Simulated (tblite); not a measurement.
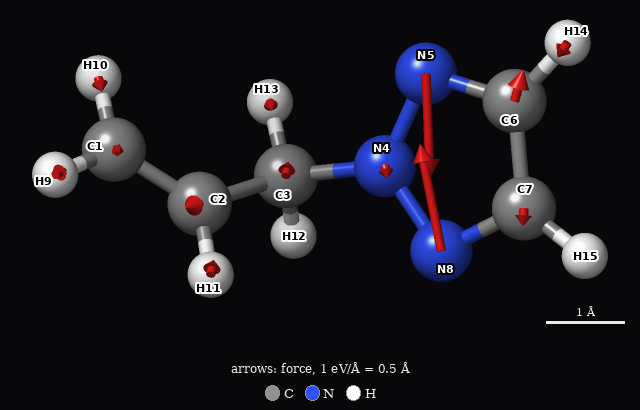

Starting geometry of C5H7N3 with the computed forces as red arrows. A ball-and-stick model, seen face on.

Method: tblite 0.8.0, GFN2-xTB geometry optimisation, gas phase. 

What follows when this structure is relaxed?

It isn't relaxed: the largest force vector, on N8, is 2.84 eV/Å. The final displacements follow the starting forces only in part (cosine between the two patterns 0.35). The energy falls by 4.25 kcal/mol in 42 geometry steps. The atom that moves furthest after the best rigid fit is H11 (0.12 Å). Largest moves by element: H 0.12 Å, N 0.06 Å, C 0.05 Å. Near-neighbour distances that change, for instance: N4–N8 1.361 → 1.310 Å, N4–N5 1.350 → 1.309 Å, C6–H14 1.086 → 1.070 Å, C2–H11 1.098 → 1.081 Å. Among the angles between lasting bonds that change: C2–C3–N4 113.7° → 110.5°, N4–N8–C7 101.7° → 104.6°, C1–C2–H11 118.6° → 121.4°.

Run time: the GFN2-xTB geometry optimisation behind this (15 atoms in its input) took 0.16 s of wall time on one thread of Intel Xeon Platinum 8581C, with a peak memory of 0.18 GiB. The host was shared, so the time is rough.
